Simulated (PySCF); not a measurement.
TaH₄ (charge −2): single-point calculation

TaH₄, charge −2, set up with RKS r2SCAN, Ta def2-SVP with ECP60, H def2-SVP; non-relativistic Hamiltonian with a scalar-relativistic core potential; density fitting (PySCF 2.14.0).

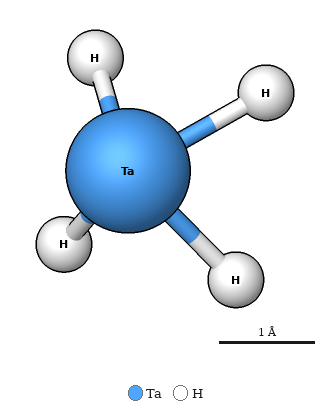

**Figure 1.** The structure as given in the input (ball-and-stick view, seen at a tilt). Sticks mark near contacts. Bond lengths as drawn: H–Ta 1.71 Å.

The input
```python
mol = gto.M(atom='''
Ta    -0.08165     0.05900    -0.74947
H      1.47966    -0.05658    -0.05748
H      0.10404     1.32137     0.39069
H     -1.31272    -0.08898     0.43052
H      0.05635    -1.48051    -0.01427''',
    basis={'Ta': 'def2-SVP', 'H': 'def2-SVP'},
    ecp={'Ta': 'def2-SVP'},
    charge=-2, spin=0)
mf = dft.RKS(mol, xc='R2SCAN')
mf.grids.atom_grid = (50, 194)  # f atoms: at least (60, 302), unpruned
mf = mf.density_fit()  # Ta def2-universal-JKFIT, H def2-universal-JKFIT
mf.conv_tol = 1e-08; mf.max_cycle = 79
mf.kernel(dm0)
```

The script is an equivalent of the set-up of the self-consistent field. The run itself was carried out by a driver, which started from the orbitals of the step before it where there was one and computed the further properties.

Machine: 2 threads of Arm Neoverse V1, 24 GiB of memory available, shared host.

Command:
```bash
OMP_NUM_THREADS=2 python <driver script>
```

Log
```
RuntimeError: Electron number 19 and spin 0 are not consistent
Note mol.spin = 2S = Nalpha - Nbeta, not 2S+1
```

What the run reported

| quantity | value |
| --- | --- |
| outcome | refused by the program |

Some settings of this run were drawn to be unusual or wrong. The program refused the input: “Electron number 19 and spin 0 are not consistent Note mol.spin = 2S = Nalpha - Nbeta, not 2S+1”
